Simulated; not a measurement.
## Electronic structure of CH6N2OSi in real space

```xyz
11

N    -1.5985    0.7898    0.0952
C    -0.5235    1.4153    0.2757
O     0.6461    0.8732    0.0065
Si    1.0292   -0.5725   -0.7061
N     0.4037   -1.7923    0.3394
H    -2.4079    1.4820    0.3587
H    -0.3889    2.4365    0.6923
H     0.2954   -0.6903   -2.0046
H     2.4142   -0.7666   -0.8179
H     0.8052   -1.6109    1.2965
H    -0.6097   -1.6213    0.4848
```

Theory: SCF PBE, Gaussian basis.

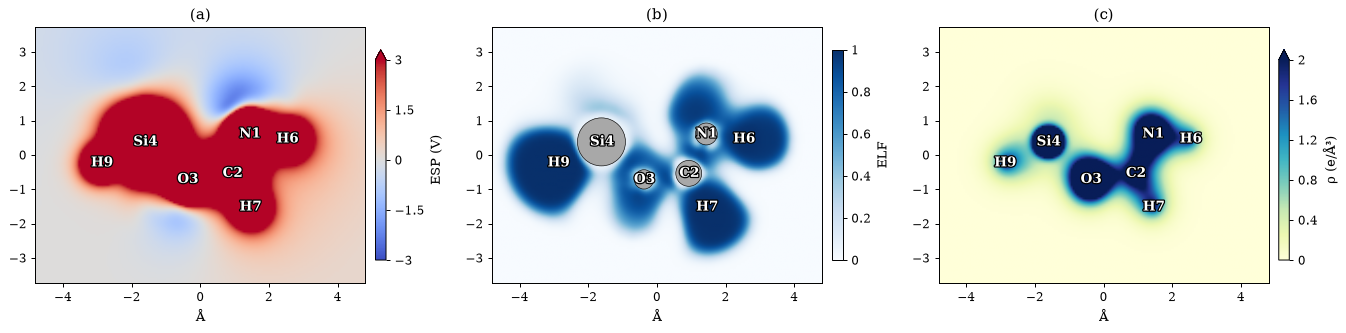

Figure 1. (a) molecular electrostatic potential; (b) electron localisation function; (c) electron density on the plane of atoms N1, C2 and O3. Grey discs cover the atomic cores in the ELF map.

Q: Read the bonding off the picture.

A:
- The plane passes through N, C, O, Si and H nuclei.
- C–N (1.26 Å): ρ at the midpoint is about 2.9 e/Å³; the ELF peaks at about 0.90 between the atoms (a multiple bond).
- C–O (1.32 Å): ρ at the midpoint is about 2.5 e/Å³; the ELF peaks at about 0.90 between the atoms: a polar covalent bond.
- Si–O (1.66 Å): the density is about 1.1 e/Å³ at the midpoint; the ELF peaks at about 0.90 between the atoms (a polar covalent bond).
- C–H (1.11 Å): the density is about 2 e/Å³ at the midpoint; the ELF climbs to about 1 towards the hydrogen, as it does in any bond to H; a covalent bond by its length.
- Si–H (1.40 Å): ρ at the midpoint is about 0.88 e/Å³; the ELF climbs to about 1 towards the hydrogen.
- The ELF also peaks beside O3 and N1, away from the bonds: lone-pair regions.
- In this plane, outside the dense part of the molecule, the potential is most negative (−2.2 V) near N1.

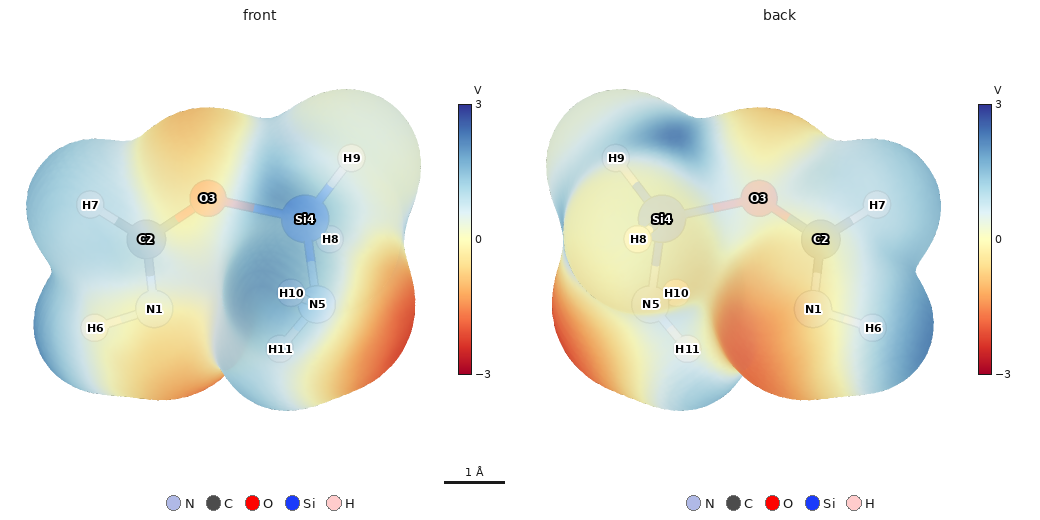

Figure 2. The electrostatic potential painted on the density surface at 0.004 e/bohr³, seen from the front and from behind; the colour scale runs from red (negative) to blue (positive).

Q: Which sites attract a positive test charge, and which a negative one?

A: A positive charge is drawn to the negative regions and a negative charge to the positive ones. The most negative region (about −2.1 V) lies over N5, the most positive (about +2.1 V) over Si4 and H6. N5 is a likely acceptor of a hydrogen bond.

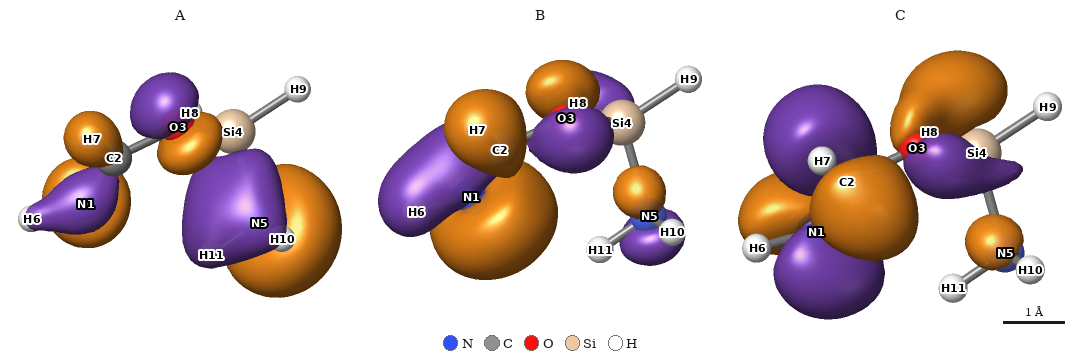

Figure 3. Three frontier orbitals at ±0.1 Å⁻³ᐟ² (orange and purple are the two phases), in no order.

Q: Which picture is the HOMO−1, the HOMO and the LUMO?

A: B is the HOMO−1 (−6.72 eV). It lies mainly on N1 (about 55 %), O3 (about 10 %) and C2 (about 10 %). A is the HOMO (−5.77 eV). It lies mainly on N5 (about 60 %), N1 (about 10 %), O3 (about 10 %) and Si4 (about 5 %). C is the LUMO (−0.74 eV). Its weight (Hirshfeld) is mainly on C2 (about 35 %), N1 (about 30 %), Si4 (about 10 %) and O3 (about 10 %); π-antibonding (π*) across C2–N1.

Q: What is the HOMO–LUMO gap?

A: 5.03 eV between the orbital energies.

Time and hardware: the run behind this (11 atoms in its input) took 2.9 s (wall time) on one thread of Intel Xeon Platinum 8259CL (Skylake/Cascade Lake). The host was shared, and the program was a development build.
